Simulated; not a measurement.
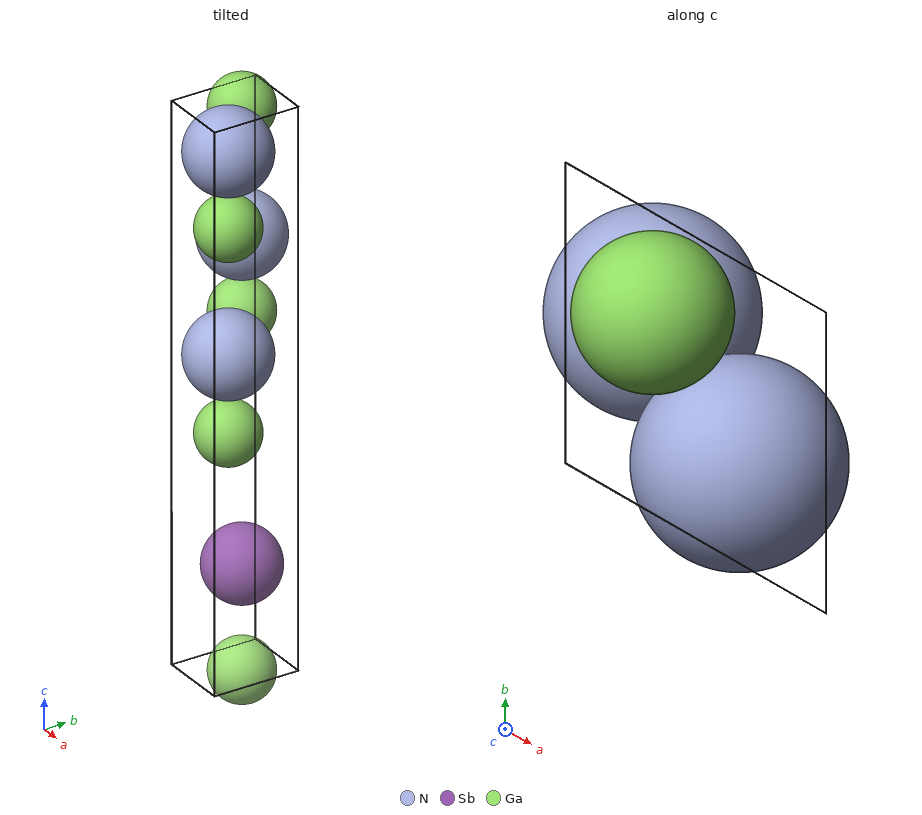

A space-filling picture of a crystal structure, seen slightly off an axis and along the c axis. Thin lines show the conventional unit cell, with boundary atoms drawn in all their periodic places.

Ga4SbN3, space group P3m1 (No. 156), a = 3.167 Å, b = 3.167 Å, c = 14.400 Å, α = 90.00°, β = 90.00°, γ = 120.00°. Its origin is a structure type filled with these elements by a generator (whether the compound takes this form wasn't checked). Earlier steps of the study may have refined or changed the cell and positions. A calculation with the program used it as input.

This one geometry was computed with an electronic-structure code (DFT, plane waves, PAW) at three levels of theory: PBE, r2SCAN and PBE with spin-orbit coupling. It was relaxed beforehand with r2SCAN.

Q: Which level gives the highest pressure at this volume, and what does that say about its equilibrium volume?

A: Highest: PBE (4.0 GPa) and PBE with spin-orbit coupling (4.0 GPa), which points to the largest equilibrium volume. Lowest, with the smallest volume: r2SCAN (0.0 GPa). Levels within 0.5 GPa of each other can't be told apart.

Q: How does the band gap change with the level of theory?

A: All levels give a metal.

Q: Collect the results in a table.

A:
| level | cutoff (eV) | k-mesh of the run's cell | gap (eV) | pressure (GPa) |
| --- | --- | --- | --- | --- |
| PBE | 420 | 12×12×2 | metal | 4.0 |
| r2SCAN | 500 | 12×12×2 | metal | 0.0 |
| PBE with spin-orbit coupling | 420 | 12×12×2 | metal | 4.0 |

Gaps are taken on the k-mesh, the band path or extra points of each run.

Time and hardware: 3 timed runs behind this (inputs of 8 atoms) needed 19 to 38 s of wall time each, on 2 threads of AMD EPYC 7R13 (Zen 3), plus one NVIDIA H100 GPU for one of the runs. For example: PBE band structure, 19 s on 2 threads; r2SCAN single point, 26 s on 2 threads. The times give a sense of scale, and aren't a controlled comparison. The hosts were shared, and the program was a development build.
